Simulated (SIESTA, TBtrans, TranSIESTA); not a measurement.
# Green-function transport: 3 atomic layers of Si(001) between CoSi2(001) leads (relaxed at zero bias, lead layers held), part 4 of 4

A study of how the conductance of 3 atomic layers of Si(001) between CoSi2(001) leads (relaxed at zero bias, lead layers held) changes with the level of theory. The current runs along the third cell vector; the first and last atoms are layers of the leads.

SIESTA 5.4.2, TranSIESTA 5.4.2 and TBtrans 5.4.2; PBE, numerical atomic orbitals (DZP), PseudoDojo norm-conserving files converted to PSML; other levels are named step by step (the session's first sound run).

So far, conductance (G₀): step 5 (transmission at zero bias) 0.469; step 7 (case periodic cell) 0.460; step 9 (case basis SZP, periodic cell) 0.452; step 11 (LDA PseudoDojo norm-conserving, case functional LDA, periodic …) 0.467.

**13. Transmission at zero bias**

This step: PBE, numerical atomic orbitals (DZP), PseudoDojo norm-conserving files converted to PSML; Hamiltonian of the periodic cell between leads' self-energies (TBtrans 5.4.2).

The input, TBT.fdf:

```
TS.Voltage 0 eV
TBT.HS DEV.TSHS
%block TBT.k
  28 0 0 0.0
  0 28 0 0.0
  0 0 1 0.0
%endblock TBT.k
%block TBT.Contour.line
  from -0.62 eV to 0.62 eV
  delta 0.04 eV
  method mid-rule
%endblock TBT.Contour.line
TBT.T.Bulk true
TBT.DOS.Gf true
TBT.T.Eig 0
TBT.Elecs.Eta 0.0001 eV
%include DEV.fdf
```

Run with:

```
OMP_NUM_THREADS=1 mpirun -n 4 tbtrans TBT.fdf > dense.tbt0.out
```

What it wrote:

```text
[set-up: chosen lines alone; mixer, timer, moment and ruler lines and repeats of a warning are left out throughout]
                           *  WELCOME TO TBtrans  *
reinit: Reading from file TBT.fdf
reinit: System Label: DEV
tbt: Number of transport k-points = 394
tbt: Electronic temperature (reference)             =  300.0000 K
tbt: No applied bias
tbt:           >> Electrodes <<
tbt: >> Left
tbt:   Chemical shift                               =    0.000000 eV
tbt:   Electronic temperature                       =  300.000000 K
[...]
tbt:   Electronic temperature                       =  300.000000 K
tbt:   Electrode self-energy imaginary Eta          =  0.1000E-03 eV
ts:              >> TBtrans contour <<
 Left principal cell is perfect!
 Right principal cell is perfect!
Region (17): [A]-device
  [ 13 -- 29 ]
  [ 1 -- 12 ]
  [ 13 -- 19 ]
  [ 30 -- 41 ]
  [ 21 -- 29 ]
Region (3): [TRI] device region
tbt: [memory] sum of electrode and sparse: 25.971 MB
tbt: Estimated file size of DEV.TBT.nc: 28.348 MB
[...]
Currents (ensure entire Fermi function window):
Left -> Right, V [V] / I [A]:  0.00000     V /  0.00000     A
Left -> Right, V [V] / P [W]:  0.00000     V /  0.00000     W
```

It took 26 min on 4 MPI ranks of Arm Neoverse V1, shared host; peak memory 0.3 GiB.

One spin. Table of transmission by energy, zero at the Fermi level:

```csv
energy (eV),transmission
-0.600,0.442
-0.520,0.513
-0.440,0.503
-0.400,0.489
-0.320,0.510
-0.280,0.518
-0.240,0.488
-0.160,0.466
-0.120,0.474
-0.040,0.470
0.000,0.454
0.040,0.441
0.120,0.435
0.160,0.420
0.240,0.373
0.320,0.357
0.400,0.333
0.440,0.313
0.520,0.330
0.600,0.295
```

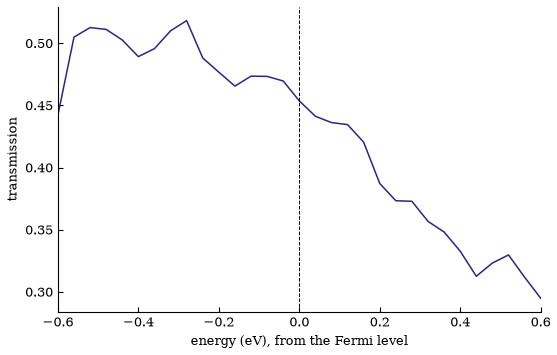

Transmission against energy.

The conductance is 0.455 G0, 3.2 % under that of the case PBE, DZP. Per area that is a resistance of 0.00414 Ω µm², or 2.88 fΩ m² once the contact resistance of the lead's 1.488 channels (thermal mean) is taken off.

**14. Levels compared**

This step: transmission of one junction over levels of basis, functional and code, with cost (SIESTA post-processed).

The levels are set side by side. They share one geometry, unless a row names other leads, so they differ by the settings that each row names.

Times from shared hosts. Ladder, by row:

```csv
level,program,"T at E_F, sum over listed spins",conductance (G0),r.m.s. of T(E) from the first row,"core-minutes, all zero-bias steps"
"PBE, DZP",TBtrans,0.4796,0.4693,0,123.2
periodic cell,TBtrans,0.4765,0.4598,0.01533,63.88
"basis SZP, periodic cell",TBtrans,0.4744,0.4518,0.0298,25.09
"functional LDA, periodic cell",TBtrans,0.4844,0.4673,0.01677,64.21
"periodic cell, transverse k mesh 28×28",TBtrans,0.4537,0.4545,0.01941,141
```

1e-10 stands for smaller values and for energies where a level's lead has no channel. Table of transmission by energy, zero at the Fermi level:

```csv
energy (eV),"PBE, DZP",periodic cell,"basis SZP, periodic cell","functional LDA, periodic cell","periodic cell, transverse k mesh …"
-0.600,0.441,0.445,0.425,0.453,0.442
-0.440,0.514,0.515,0.497,0.528,0.503
-0.400,0.534,0.520,0.501,0.518,0.489
-0.280,0.506,0.501,0.498,0.506,0.518
-0.160,0.466,0.468,0.457,0.483,0.466
0.000,0.480,0.477,0.474,0.484,0.454
0.040,0.482,0.452,0.441,0.455,0.441
0.160,0.420,0.411,0.398,0.418,0.420
0.280,0.384,0.371,0.356,0.380,0.373
0.440,0.334,0.326,0.304,0.332,0.313
0.520,0.375,0.345,0.331,0.335,0.330
0.600,0.320,0.284,0.289,0.275,0.295
```

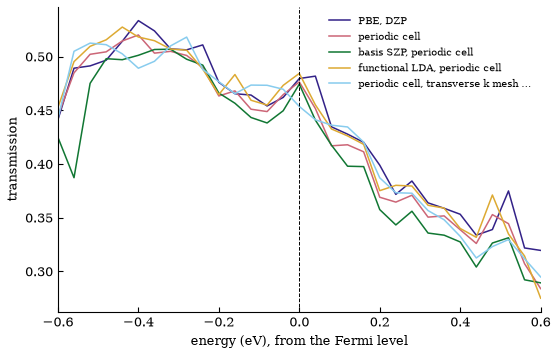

Transmission, plotted against energy.

**15. Summary of results**

| Quantity | Value |
| --- | --- |
| conductance, PBE, DZP | 0.469 G₀ |
| conductance, periodic cell | 0.460 G₀ |
| conductance, basis SZP, periodic cell | 0.452 G₀ |
| conductance, functional LDA, periodic cell | 0.467 G₀ |
| conductance, periodic cell, transverse k mesh 28×28 | 0.455 G₀ |
| largest force component left on a free atom in the relaxation shown, at its settings | 0.0646 eV/Å |

**Reading.** The conductance is 0.469 G0 by PBE, DZP and spans 0.452 (basis SZP, periodic cell) to 0.469 G0 (PBE, DZP) over the 5 levels of the ladder counted here; side tests aren't counted. So the choice hardly matters here. In the case PBE, DZP the junction passes 30 % of what the lead's channels allow. Among rungs that give a conductance the cost spans 25 to 141 core-minutes on shared hosts, where costs within about 30 % count as alike and the number of cycles enters too; among the ladder's rungs the cheapest within 10 % of the conductance by PBE, DZP is basis SZP, periodic cell, a match at the Fermi level that need not hold over the whole curve. T(E) is not on one transverse mesh throughout (14×14 and 28×28), so differences between cases hold the meshes' errors too. TranSIESTA warns that the electrodes have fewer than the 20 k-points along the current that it recommends. The first level has open boundaries; rungs on a periodic cell are best compared with each other, since against an open run the change of boundary enters too. The film is strained to the lead's lattice, with one termination and registry. Of the session's 17 records, 4 are not shown: repeated electrode runs and relaxations, cycles of the same form as earlier ones, some side tests of settings, or summaries that rest on unsound runs.

[Logs are printed without paths, hosts, clocks, repeated set-up lines and the standing remarks that a program may print on its own settings, such as how far it seeks lower states.]

[Hosts, paths, dates, database ids (printed as entryN), source tags and the programs' standing remarks are cut or masked in the printed files.]

[The hand estimate by Mott's formula is printed only where it lies within 25 % of the full integral.]
